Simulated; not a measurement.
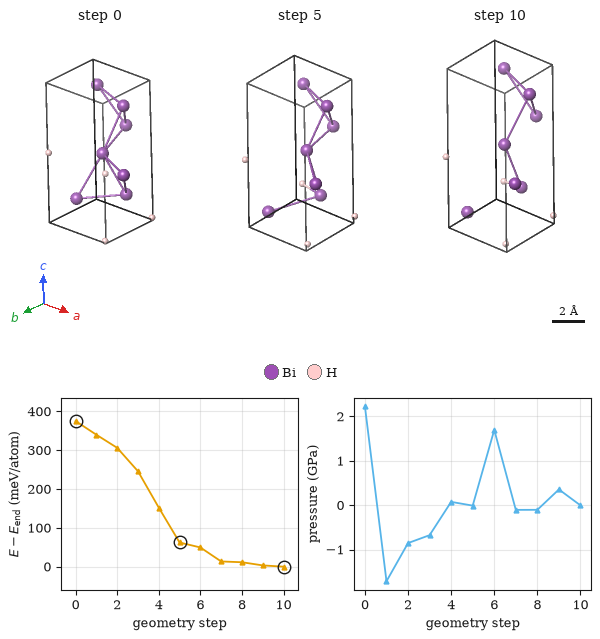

Frames of a relaxation of a crystal of Bi3H (built on the Cu3Au (L1_2)_221 type) (coarse preliminary run), marked on the history of the run. The picture is a ball-and-stick view of the cell of the calculation, seen from a free direction.

These are results of an electronic-structure code, DFT PBE, scalar-relativistic, plane waves, PAW, not measurements. Settings: plane-wave cutoff 420 eV; k-point mesh 6 × 6 × 4; occupations gaussian; smearing width 0.1 eV; no spin polarisation; cell and atoms relaxed; force threshold 0.015 eV/Å; at most 120 steps.

### What happens along the run?

The run was cut off at its time limit before the relaxation converged, so the last structure is only a point on the way. Over 10 geometry steps the energy falls by 375 meV per atom. Largest force component: 0.69 eV/Å at the start, 0.16 eV/Å at the end. The pressure goes from 2.22 to 0.00 GPa. The largest move relative to the cell is that of a Bi atom, 1.09 Å along [−3 1 −2]. By element the largest moves are Bi 1.09 Å, H 0.66 Å. The volume changes by +12.2 %, with a 4.676 → 4.772 Å (+2.1 %), b 4.711 → 4.762 Å (+1.1 %), c 9.609 → 10.578 Å (+10.1 %), α 88.5° → 96.4°, β 91.7° → 96.7°. Among the contacts that change: Bi–Bi 3.353 → 4.837 Å, Bi–H 3.186 → 1.820 Å, Bi–H 3.110 → 1.836 Å, Bi–Bi 3.752 → 4.831 Å. New bonds form: Bi–H (3.11 → 1.84 Å), Bi–H (3.19 → 1.82 Å). Among the angles between lasting bonds that change: Bi–Bi–Bi 123.7° → 165.5°, Bi–Bi–Bi 130.8° → 164.7°, Bi–Bi–Bi 62.0° → 93.7°. The space group stays P1 (No. 1). From step 0 to 5: a Bi atom moves most (0.83 Å), volume +6.1 %, energy −313 meV per atom. From step 5 to 10: a Bi atom moves most (0.28 Å), volume +5.8 %, energy −62.3 meV per atom.

Run time: the PBE cell relaxation behind this (8 atoms in its input) was stopped at its time limit after 21 min of wall time on one thread of Arm Neoverse V1, with a peak memory of 0.87 GiB. The command was `dft run input.yaml --threads 1 --pin off --max-ram 2560MiB --backend cpu --events-out ev --progress --plain --runs-dir out`. The host was shared, and the program was a development build.
